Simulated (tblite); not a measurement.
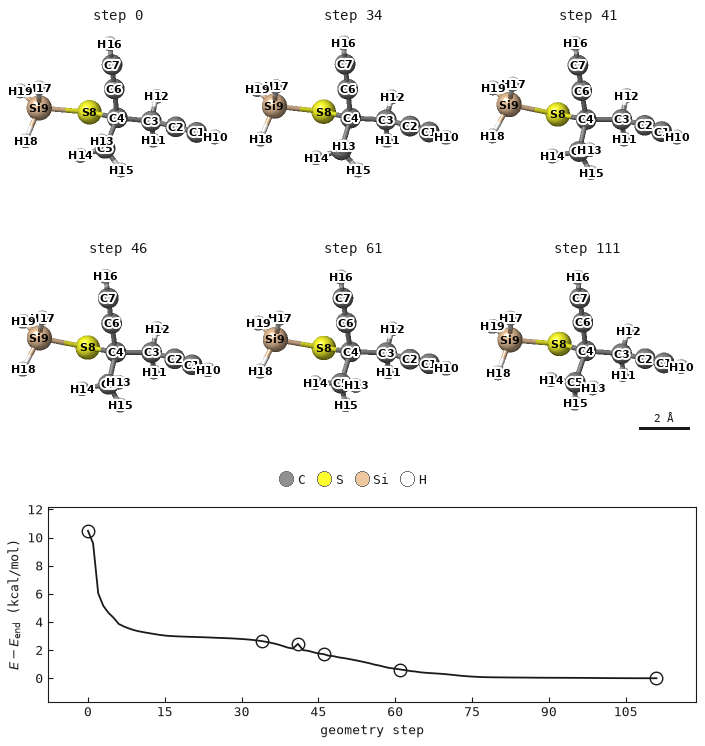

Frames of a relaxation of C₇H₁₀SSi, marked on the history of the run. The picture is a ball-and-stick view, seen at a tilt.

Level of theory: GFN2-xTB geometry optimisation, gas phase (tblite). 

What happens along the run?

H13 moves most after the best rigid fit: 1.07 Å. Largest moves by element: H 1.07 Å, C 0.17 Å, S 0.12 Å, Si 0.05 Å. Some distances before and after: C3–C4 1.487 → 1.540 Å, C4–S8 1.825 → 1.875 Å, C3–H12 1.136 → 1.093 Å, Si9–H17 1.496 → 1.455 Å. Among the angles between lasting bonds that change: C4–S8–Si9 111.0° → 104.7°, S8–Si9–H19 108.2° → 102.1°, C4–C3–H11 113.2° → 108.8°. Among other motions, groups turn about C4–C5 by about 55°. After 111 geometry steps the energy has fallen by 10.5 kcal/mol. From step 0 to 34: H13 moves most (0.35 Å), energy −7.85 kcal/mol. From step 34 to 41: H13 moves most (0.47 Å), energy −0.19 kcal/mol. From step 41 to 46: H atoms move most (0.05 Å), energy −0.73 kcal/mol. From step 46 to 61: H15 moves most (0.41 Å), energy −1.09 kcal/mol. From step 61 to 111: H15 moves most (0.26 Å), energy −0.62 kcal/mol.

Cost: the GFN2-xTB geometry optimisation behind this (19 atoms in its input) took 1.8 s of wall time on one thread of Arm Neoverse N1, with a peak memory of 0.18 GiB. The host was shared with other jobs, which can slow a run.
